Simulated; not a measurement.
**Geometry relaxation, with input and output: GeH6O**

GeH6O, computed with RKS revPBE/def2-SVP.

The input holds or restrains some coordinates. It belongs to a series of runs on one base structure; here: pulled along the bonds that form and break, towards end A. Figures and captions count atoms from 1; the log counts them from 0 in places.

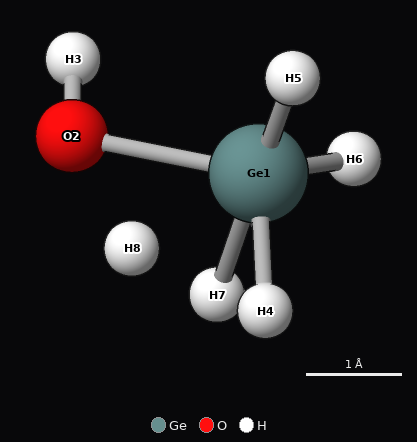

The input geometry (ball-and-stick view, seen at a tilt; atoms are numbered from 1 in the order of the input). Sticks mark near contacts.

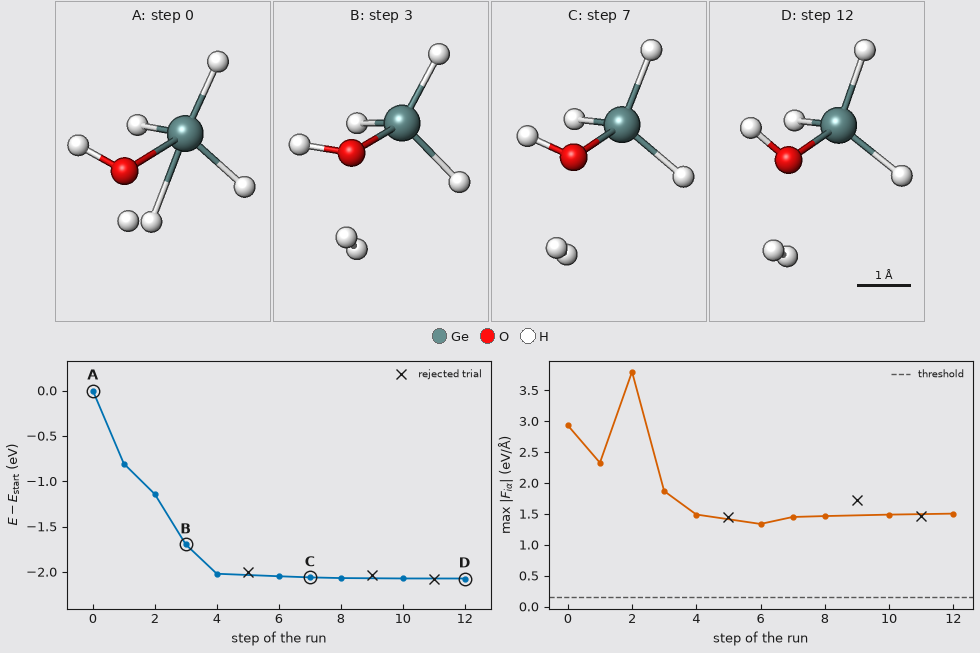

Frames of the restrained relaxation (ball-and-stick view, seen at a tilt) above the curves, on which the letters mark them (the first geometry is step 0 here and step 1 in the log).

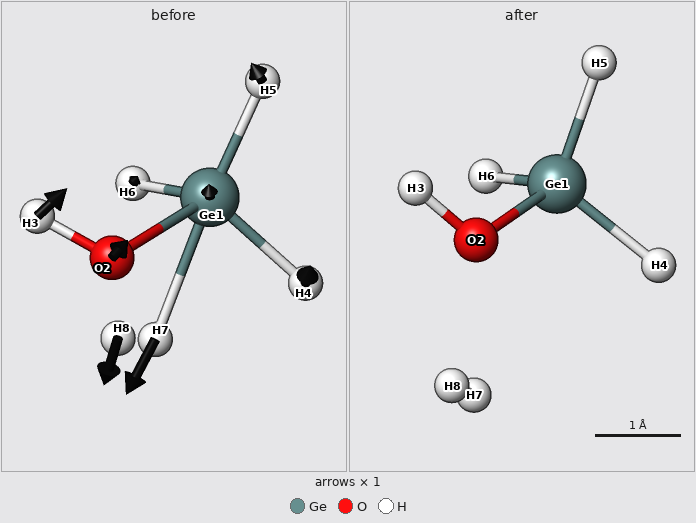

Before (left) and after (right) the restrained relaxation, at one scale (ball-and-stick view, seen at a tilt). The black arrows give the displacements, at true length. After 12 geometry steps the energy has fallen by 2.073 eV. Largest force component: 2.9 eV/Å at the start, 1.5 eV/Å at the end. The line search rejected the trial steps at points 5, 9, 11 (counted from 0) and went back. The largest move after the best rigid fit is that of H7, 0.75 Å. Largest moves by element: H 0.75 Å, O 0.32 Å, Ge 0.20 Å. Distances before and after: Ge1–H7 1.850 → 2.760 Å, Ge1–O2 2.120 → 1.791 Å, H7–H8 1.022 → 0.721 Å, O2–H3 1.010 → 0.977 Å. New bonds form: H7–H8 (1.02 → 0.72 Å). Among the angles that change: O2–Ge1–H4 109.5° → 105.3°, O2–Ge1–H6 109.5° → 112.0°, H4–Ge1–H6 109.5° → 111.6°. (Atoms are counted from 1 in the order of the input.)

The input that produced these results follows, with the program's output.

The input:
```yaml
crystal:
  periodic: [false, false, false]
  atoms:
    - { symbol: Ge, position_ang: [0.0, 0.0, 0.0] }
    - { symbol: O, position_ang: [0.0, 0.0, 2.12] }
    - { symbol: H, position_ang: [-0.9095, -0.2814, 2.4571] }
    - { symbol: H, position_ang: [1.4616, 0.0, -0.5162] }
    - { symbol: H, position_ang: [-0.73, 1.2648, -0.5162] }
    - { symbol: H, position_ang: [-0.73, -1.2648, -0.5162] }
    - { symbol: H, position_ang: [0.9656, -1.4663, 0.5833] }
    - { symbol: H, position_ang: [0.7487, -1.1369, 1.5265] }
basis:
  gaussian: { orbitals: def2-SVP }
hamiltonian:
  xc: revpbe
relax:
  f_tol: 0.15
  max_steps: 25
  restrain:
    - { distance: [0, 6], at: 2.75, k: 30.0 }
    - { distance: [7, 1], at: 2.21, k: 30.0 }
    - { distance: [0, 1], at: 1.77, k: 30.0 }
    - { distance: [7, 6], at: 0.66, k: 30.0 }
```

Command:
```bash
dft run input.yaml --threads 1 --pin off --max-ram 2048MiB --backend cpu --events-out ev --progress --plain --runs-dir out
```

The program's output:
```
The last accepted step is kept in [file] (removed where the run ends without a failure and the disk answers)
Engine: dft, x86_64-unknown-linux-gnu
Functional definition: revPBE
  parameter kappa = 1.245
  parameter beta = 0.06672455060314922
  exchange = pbe_x(kappa = kappa, mu = beta*pi^2/3)
  correlation = pbe_c(beta = beta)
842 factors; their error is unknown
mean field evaluation 1: about -58641.1953 eV, gradient 5.4e1 eV
mean field evaluation 2: about -58589.4012 eV, gradient 1.5e2 eV
mean field evaluation 4: about -58646.2068 eV, gradient 9.9e0 eV
mean field evaluation 8: about -58646.3921 eV, gradient 2.1e-1 eV
mean field evaluation 16: about -58646.3498 eV, gradient 4.2e-5 eV
mean field -58646.34981479 eV, -2155.2136037697 hartree, gradient 4.2e-5 eV, S^2 0.000000; 0 other end points of the search recorded, 0 dependent functions left out
the calculation of the forces begins
reference -58646.34985538 eV, -2155.2136052616 hartree; 23, 23 occupied and 53, 53 virtual orbitals, 842 factors
relax step   1: F+E_penalty+E_count = -58646.34981479 eV  Δ(F+E_penalty+E_count) = +0.000e0 eV  max|allowed force component| = 2.932e0 eV/Å  E_restraint = 23.83925185 eV  max|allowed force component, restraints' pulls added| = 2.147e1 eV/Å  Δτ_max = 0.0000 Å  (25 SCF iters, accepted)
  distance Ge 0 - H 6 = 1.8500 Å
  distance H 7 - O 1 = 1.4850 Å
  distance Ge 0 - O 1 = 2.1200 Å
  distance H 7 - H 6 = 1.0223 Å
these checks for a lower state are left out or cut short: starts, cluster_reference, orbital_swaps, neighbouring_geometries, increment
842 factors; their error is unknown
mean field -58647.15538335 eV, -2155.2432078685 hartree, gradient 7.8e-6 eV, S^2 0.000000; 0 other end points of the search recorded, 0 dependent functions left out
[... from here on the field's lines of each further geometry are left out, up to the last ...]
relax step   2: F+E_penalty+E_count = -58647.15538335 eV  Δ(F+E_penalty+E_count) = -8.056e-1 eV  max|allowed force component| = 2.327e0 eV/Å  E_restraint = 10.44332136 eV  max|allowed force component, restraints' pulls added| = 1.441e1 eV/Å  Δτ_max = 0.1948 Å  (31 SCF iters, accepted)
relax step   3: F+E_penalty+E_count = -58647.49212588 eV  Δ(F+E_penalty+E_count) = -3.367e-1 eV  max|allowed force component| = 3.799e0 eV/Å  E_restraint = 2.38806072 eV  max|allowed force component, restraints' pulls added| = 8.491e0 eV/Å  Δτ_max = 0.1945 Å  (30 SCF iters, accepted)
relax step   4: F+E_penalty+E_count = -58648.04709876 eV  Δ(F+E_penalty+E_count) = -5.550e-1 eV  max|allowed force component| = 1.869e0 eV/Å  E_restraint = 0.27106701 eV  max|allowed force component, restraints' pulls added| = 3.356e0 eV/Å  Δτ_max = 0.1993 Å  (26 SCF iters, accepted)
relax step   5: F+E_penalty+E_count = -58648.37021144 eV  Δ(F+E_penalty+E_count) = -3.231e-1 eV  max|allowed force component| = 1.490e0 eV/Å  E_restraint = 0.06612783 eV  max|allowed force component, restraints' pulls added| = 7.564e-1 eV/Å  Δτ_max = 0.1949 Å  (26 SCF iters, accepted)
relax step   6: F+E_penalty+E_count = -58648.35200828 eV  Δ(F+E_penalty+E_count) = +1.820e-2 eV  max|allowed force component| = 1.445e0 eV/Å  E_restraint = 0.06216924 eV  max|allowed force component, restraints' pulls added| = 5.931e-1 eV/Å  Δτ_max = 0.1529 Å  (27 SCF iters, rejected (line search))
relax step   7: F+E_penalty+E_count = -58648.39790552 eV  Δ(F+E_penalty+E_count) = -2.769e-2 eV  max|allowed force component| = 1.337e0 eV/Å  E_restraint = 0.06859517 eV  max|allowed force component, restraints' pulls added| = 6.026e-1 eV/Å  Δτ_max = 0.0744 Å  (27 SCF iters, accepted)
relax step   8: F+E_penalty+E_count = -58648.41023535 eV  Δ(F+E_penalty+E_count) = -1.233e-2 eV  max|allowed force component| = 1.450e0 eV/Å  E_restraint = 0.06458859 eV  max|allowed force component, restraints' pulls added| = 3.217e-1 eV/Å  Δτ_max = 0.1000 Å  (26 SCF iters, accepted)
relax step   9: F+E_penalty+E_count = -58648.41795952 eV  Δ(F+E_penalty+E_count) = -7.724e-3 eV  max|allowed force component| = 1.464e0 eV/Å  E_restraint = 0.06562374 eV  max|allowed force component, restraints' pulls added| = 1.817e-1 eV/Å  Δτ_max = 0.1051 Å  (26 SCF iters, accepted)
relax step  10: F+E_penalty+E_count = -58648.38413709 eV  Δ(F+E_penalty+E_count) = +3.382e-2 eV  max|allowed force component| = 1.716e0 eV/Å  E_restraint = 0.06715771 eV  max|allowed force component, restraints' pulls added| = 1.632e0 eV/Å  Δτ_max = 0.1955 Å  (31 SCF iters, rejected (line search))
relax step  11: F+E_penalty+E_count = -58648.42224635 eV  Δ(F+E_penalty+E_count) = -4.287e-3 eV  max|allowed force component| = 1.488e0 eV/Å  E_restraint = 0.06501034 eV  max|allowed force component, restraints' pulls added| = 5.112e-2 eV/Å  Δτ_max = 0.0977 Å  (27 SCF iters, accepted)
relax step  12: F+E_penalty+E_count = -58648.42281548 eV  Δ(F+E_penalty+E_count) = -5.691e-4 eV  max|allowed force component| = 1.472e0 eV/Å  E_restraint = 0.06605455 eV  max|allowed force component, restraints' pulls added| = 4.408e-1 eV/Å  Δτ_max = 0.0981 Å  (26 SCF iters, rejected (line search))
the calculation of the forces begins
reference -58648.42284268 eV, -2155.2897861396 hartree; 23, 23 occupied and 53, 53 virtual orbitals, 842 factors
relax step  13: F+E_penalty+E_count = -58648.42280285 eV  Δ(F+E_penalty+E_count) = -5.565e-4 eV  max|allowed force component| = 1.504e0 eV/Å  E_restraint = 0.06421006 eV  max|allowed force component, restraints' pulls added| = 1.102e-1 eV/Å  Δτ_max = 0.0475 Å  (24 SCF iters, accepted)
  distance Ge 0 - H 6 = 2.7601 Å
  distance H 7 - O 1 = 2.2160 Å
  distance Ge 0 - O 1 = 1.7915 Å
  distance H 7 - H 6 = 0.7207 Å
842 factors; their error is unknown
mean field -58648.42280285 eV, -2155.2897846759 hartree, gradient 2.2e-5 eV, S^2 0.000000; 1 other end points of the search recorded, 0 dependent functions left out
the calculation of the forces begins
reference -58648.42284268 eV, -2155.2897861396 hartree; 23, 23 occupied and 53, 53 virtual orbitals, 842 factors
Total energy: -58648.42284268 eV, -2155.2897861396 hartree
Atom 0 at    -0.130644     0.142364     0.043278 Å, force    -0.183660     0.245211    -0.743436 eV/Å
Atom 1 at    -0.066569     0.119482     1.833449 Å, force    -0.181612     0.142534     0.718750 eV/Å
Atom 2 at    -0.964764     0.138282     2.218062 Å, force     0.103262     0.013076    -0.042174 eV/Å
Atom 3 at     1.335866     0.312042    -0.415485 Å, force    -0.002073     0.001741     0.002068 eV/Å
Atom 4 at    -0.987903     1.364827    -0.416805 Å, force     0.002147     0.001484     0.004314 eV/Å
Atom 5 at    -0.765204    -1.157881    -0.535609 Å, force     0.003917    -0.003476    -0.001576 eV/Å
Atom 6 at     1.295288    -2.060567     0.898863 Å, force     0.675340    -1.037177    -1.441891 eV/Å
Atom 7 at     1.090330    -1.743148     1.512548 Å, force    -0.417319     0.636606     1.503944 eV/Å
Dipole moment:    -0.273554     0.006366    -0.060622 e Å
```

Trajectory as extended XYZ (Å, eV, eV/Å), 13 frames, from step=1 to step=13:
```
8
Properties=species:S:1:pos:R:3:forces:R:3 step=1 energy=-58646.34982
Ge    0.0000    0.0000    0.0000    0.0553  -0.2273   0.8337
O     0.0000    0.0000    2.1200   -1.2023   0.2841  -1.2543
H    -0.9095   -0.2814    2.4571    1.0497   0.3573  -0.5497
H     1.4616    0.0000   -0.5162   -0.0568   0.6253  -0.2948
H    -0.7300    1.2648   -0.5162   -0.2841   0.4551   0.4570
H    -0.7300   -1.2648   -0.5162   -0.3628   0.1556  -0.2145
H     0.9656   -1.4663    0.5833    0.3421  -0.5858   2.9320
H     0.7487   -1.1369    1.5265    0.4589  -1.0643  -1.9094
8
Properties=species:S:1:pos:R:3:forces:R:3 step=2 energy=-58647.15538
Ge   -0.0716    0.1069    0.0279    1.1720  -2.3270   1.4793
O    -0.0622    0.0943    2.0756   -0.8130   0.4675  -1.6356
H    -0.9087   -0.2793    2.4546    0.6248   0.3828  -0.7142
H     1.4495    0.0082   -0.5149   -0.8983   0.5515   0.3772
H    -0.7413    1.2836   -0.5166   -0.9947   1.7074  -0.3058
H    -0.7306   -1.2540   -0.5148   -0.0313   0.7833   0.2248
H     1.0501   -1.5953    0.7023    0.2009  -0.3520   1.4852
H     0.8211   -1.2490    1.4242    0.7396  -1.2135  -0.9108
8
Properties=species:S:1:pos:R:3:forces:R:3 step=3 energy=-58647.49213
Ge   -0.1448    0.2022    0.0773    2.0771  -3.7991   1.0347
O    -0.1389    0.2104    1.9998   -0.7273   0.0828  -0.9387
H    -0.9031   -0.2716    2.4357    0.7418   0.5262  -0.9376
H     1.4202    0.0173   -0.4959   -1.3296   0.6747   0.7097
H    -0.7676    1.3284   -0.5314   -1.3374   2.3289  -0.7938
H    -0.7269   -1.2312   -0.5031   -0.0314   1.1751   0.4789
H     1.1420   -1.7351    0.7825    0.9779  -1.5515  -1.6447
H     0.9256   -1.4050    1.3735   -0.3712   0.5629   2.0916
8
Properties=species:S:1:pos:R:3:forces:R:3 step=4 energy=-58648.04710
Ge   -0.1655    0.2073    0.0963    1.0387  -1.6352  -0.8082
O    -0.1812    0.2715    1.9159   -0.6482  -0.2068   0.5527
H    -0.8852   -0.2586    2.3909    0.7300   0.5833  -0.9128
H     1.3561    0.0536   -0.4568   -0.8056   0.5419   0.5608
H    -0.8123    1.4043   -0.5542   -0.4781   0.7299  -0.0787
H    -0.7359   -1.1761   -0.4781   -0.2379   0.6323   0.3256
H     1.2455   -1.8922    0.8485    0.9740  -1.5500  -1.5084
H     0.9849   -1.4945    1.3759   -0.5729   0.9048   1.8689
8
Properties=species:S:1:pos:R:3:forces:R:3 step=5 energy=-58648.37021
Ge   -0.1575    0.1795    0.0225   -0.1691  -0.0750  -0.6484
O    -0.1327    0.2486    1.8094   -0.5742  -0.1595   1.2496
H    -0.8595   -0.2415    2.2744    0.5432   0.4431  -0.6114
H     1.3250    0.1956   -0.4059    0.0768   0.0365  -0.0577
H    -0.8587    1.4426   -0.5354   -0.1472   0.1073  -0.0228
H    -0.8718   -1.1189   -0.4705   -0.0120   0.0881  -0.0300
H     1.2882   -1.9839    0.9353    0.7081  -1.2474  -1.3689
H     1.0734   -1.6066    1.5084   -0.4255   0.8070   1.4895
8
Properties=species:S:1:pos:R:3:forces:R:3 step=6 energy=-58648.35201 accepted=F
Ge   -0.1600    0.1652    0.0466    0.3803   0.5586  -1.2624
O    -0.0388    0.2580    1.8290   -0.6217  -0.2150   0.6691
H    -0.8521   -0.1997    2.1275    0.1605   0.1812   0.4345
H     1.3124    0.2601   -0.4306   -0.0368  -0.0195  -0.0840
H    -0.9293    1.4200   -0.4664   -0.0998  -0.0189   0.0059
H    -0.8378   -1.1215   -0.5091   -0.0559  -0.0414   0.1652
H     1.2283   -2.0322    0.9794    0.5304  -1.2808  -1.3733
H     1.0838   -1.6344    1.5620   -0.2570   0.8357   1.4451
8
Properties=species:S:1:pos:R:3:forces:R:3 step=7 energy=-58648.39791
Ge   -0.1394    0.1709    0.0345   -0.2457   0.3255  -0.8076
O    -0.1010    0.2295    1.8259   -0.6410  -0.1675   0.9959
H    -0.8989   -0.2024    2.2248    0.5825   0.3751  -0.3526
H     1.3372    0.2126   -0.4272   -0.0125   0.0223   0.0012
H    -0.8941    1.4321   -0.5105    0.0365  -0.0800   0.0689
H    -0.8709   -1.1076   -0.4690    0.0060  -0.0307  -0.0151
H     1.2795   -2.0124    0.9451    0.6005  -1.2069  -1.2276
H     1.0941   -1.6072    1.5146   -0.3264   0.7622   1.3369
8
Properties=species:S:1:pos:R:3:forces:R:3 step=8 energy=-58648.41024
Ge   -0.1291    0.1710    0.0338   -0.2233   0.2683  -0.7510
O    -0.0710    0.2069    1.8244    0.2544   0.2713   0.5290
H    -0.9010   -0.1031    2.2135   -0.3181  -0.0694   0.1275
H     1.3411    0.2850   -0.4338   -0.0094   0.0038   0.0155
H    -0.9488    1.3990   -0.4806    0.0172  -0.0226   0.0252
H    -0.8069   -1.1323   -0.4821    0.0052  -0.0199  -0.0248
H     1.2484   -2.0444    0.9374    0.6081  -1.2101  -1.3710
H     1.0736   -1.6666    1.5257   -0.3341   0.7786   1.4496
8
Properties=species:S:1:pos:R:3:forces:R:3 step=9 energy=-58648.41796
Ge   -0.1338    0.1576    0.0361   -0.1292   0.2579  -0.7283
O    -0.0572    0.1829    1.8266   -0.2606   0.0911   0.7486
H    -0.9336   -0.0035    2.2211    0.1661   0.0703  -0.0735
H     1.3368    0.3023   -0.4196   -0.0069  -0.0024  -0.0144
H    -0.9643    1.3861   -0.4539   -0.0252  -0.0248  -0.0055
H    -0.7779   -1.1563   -0.5017   -0.0115   0.0275  -0.0045
H     1.2623   -2.0560    0.9166    0.6334  -1.1489  -1.3868
H     1.0741   -1.6978    1.5132   -0.3661   0.7293   1.4643
8
Properties=species:S:1:pos:R:3:forces:R:3 step=10 energy=-58648.38414 accepted=F
Ge   -0.1214    0.1416    0.0483   -0.1631   0.1550  -0.7869
O    -0.0462    0.1299    1.8387   -1.7164   0.2252   1.3880
H    -0.9827    0.1854    2.2330    1.6322  -0.0950  -0.6833
H     1.3463    0.3449   -0.3991   -0.0351  -0.0090  -0.0272
H    -1.0124    1.3342   -0.4160   -0.0106   0.0551  -0.0042
H    -0.7305   -1.1759   -0.5321    0.0398   0.0596   0.0278
H     1.2760   -2.0911    0.8801    0.6476  -1.0611  -1.4093
H     1.0771   -1.7535    1.4853   -0.3943   0.6702   1.4951
8
Properties=species:S:1:pos:R:3:forces:R:3 step=11 energy=-58648.42225
Ge   -0.1313    0.1489    0.0388   -0.1718   0.2465  -0.7273
O    -0.0599    0.1383    1.8287   -0.1355   0.1435   0.7066
H    -0.9534    0.0922    2.2189    0.0511   0.0247  -0.0258
H     1.3362    0.3131   -0.4191   -0.0054  -0.0016  -0.0043
H    -0.9837    1.3717   -0.4291   -0.0023  -0.0056   0.0017
H    -0.7692   -1.1559   -0.5258    0.0012   0.0004  -0.0090
H     1.2841   -2.0563    0.9058    0.6629  -1.0500  -1.4296
H     1.0836   -1.7366    1.5201   -0.4002   0.6421   1.4877
8
Properties=species:S:1:pos:R:3:forces:R:3 step=12 energy=-58648.42281 accepted=F
Ge   -0.1305    0.1347    0.0496   -0.1766   0.2528  -0.7827
O    -0.0722    0.1073    1.8396   -0.5153   0.1643   0.8727
H    -0.9765    0.1875    2.2221    0.4408  -0.0324  -0.1830
H     1.3352    0.3163   -0.4073    0.0045  -0.0018   0.0016
H    -0.9914    1.3553   -0.4085   -0.0064   0.0021   0.0081
H    -0.7538   -1.1665   -0.5401    0.0002   0.0047   0.0075
H     1.3067   -2.0684    0.8864    0.6839  -1.0003  -1.3959
H     1.0888   -1.7508    1.4966   -0.4312   0.6106   1.4717
8
Properties=species:S:1:pos:R:3:forces:R:3 step=13 energy=-58648.42280
Ge   -0.1306    0.1424    0.0433   -0.1837   0.2452  -0.7434
O    -0.0666    0.1195    1.8334   -0.1816   0.1425   0.7188
H    -0.9648    0.1383    2.2181    0.1033   0.0131  -0.0422
H     1.3359    0.3120   -0.4155   -0.0021   0.0017   0.0021
H    -0.9879    1.3648   -0.4168    0.0021   0.0015   0.0043
H    -0.7652   -1.1579   -0.5356    0.0039  -0.0035  -0.0016
H     1.2953   -2.0606    0.8989    0.6753  -1.0372  -1.4419
H     1.0903   -1.7431    1.5125   -0.4173   0.6366   1.5039
```

Key numbers:

| quantity | value |
| --- | --- |
| outcome | converged under the restraints of the input |
| total energy | −58648.4228 eV |
| mean-field energy | −58648.4228 eV |
| largest force (length of the vector) at the end, held atoms and coordinates included | 1.900 eV/Å |
| hardware | 1 thread of AMD EPYC (Zen 5), 24 GiB of memory available, shared host |
| wall time | 8.7 s |
| peak memory | 0.15 GiB |
